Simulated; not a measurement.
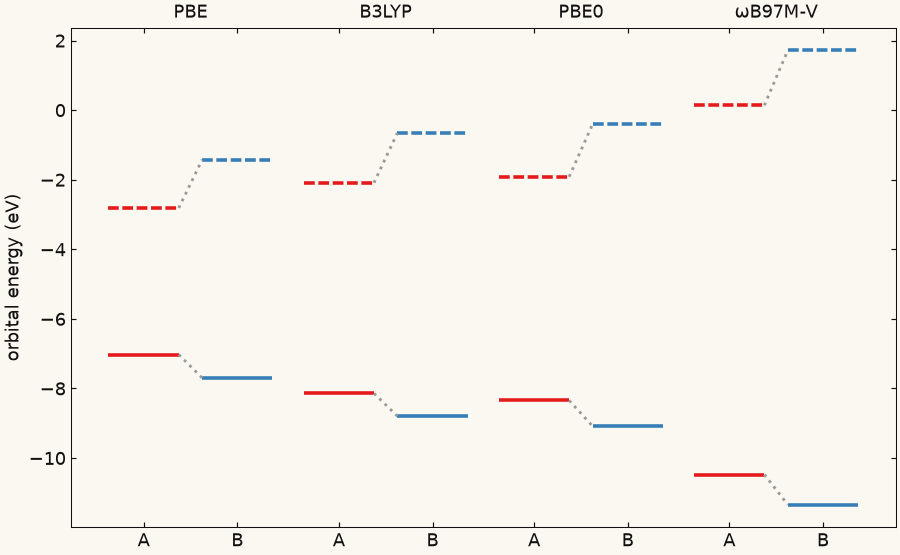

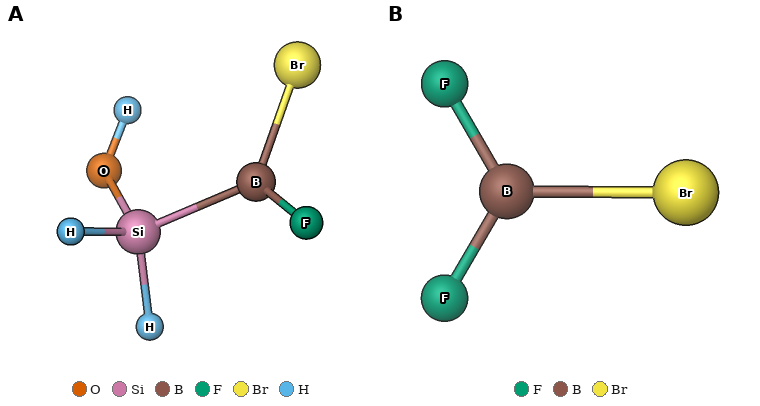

One change: A, BSiH₃OBrF (SMILES O[SiH2]B(F)Br), becomes B, BBrF₂ (SMILES FB(F)Br). SiH₃O (bound through Si) on B is replaced by F. HOMO (solid) and LUMO (dashed) computed in def2-TZVPP at PBE0-D4/def2-TZVP geometries, both minima by their frequencies, gas phase. Empty levels above zero depend strongly on the basis.

Q: What does the change do to HOMO and LUMO?

A: PBE: the HOMO falls by 0.67 eV, the LUMO rises by 1.39 eV, and the separation goes from 4.21 to 6.27 eV. B3LYP: the HOMO falls by 0.66 eV, the LUMO rises by 1.43 eV, and the separation goes from 6.05 to 8.14 eV. PBE0: the HOMO falls by 0.74 eV, the LUMO rises by 1.51 eV, and the separation goes from 6.43 to 8.68 eV. ωB97M-V: the HOMO falls by 0.87 eV, the LUMO rises by 1.58 eV, and the separation goes from 10.61 to 13.06 eV.

Q: Do the functionals agree on the effect?

A: They agree on the direction for both levels; the HOMO shift lies between −0.87 and −0.66 eV and the LUMO shift between 1.39 and 1.58 eV, while the separations themselves differ by up to 6.8 eV between functionals.

Caveats: one conformer of each flexible molecule.
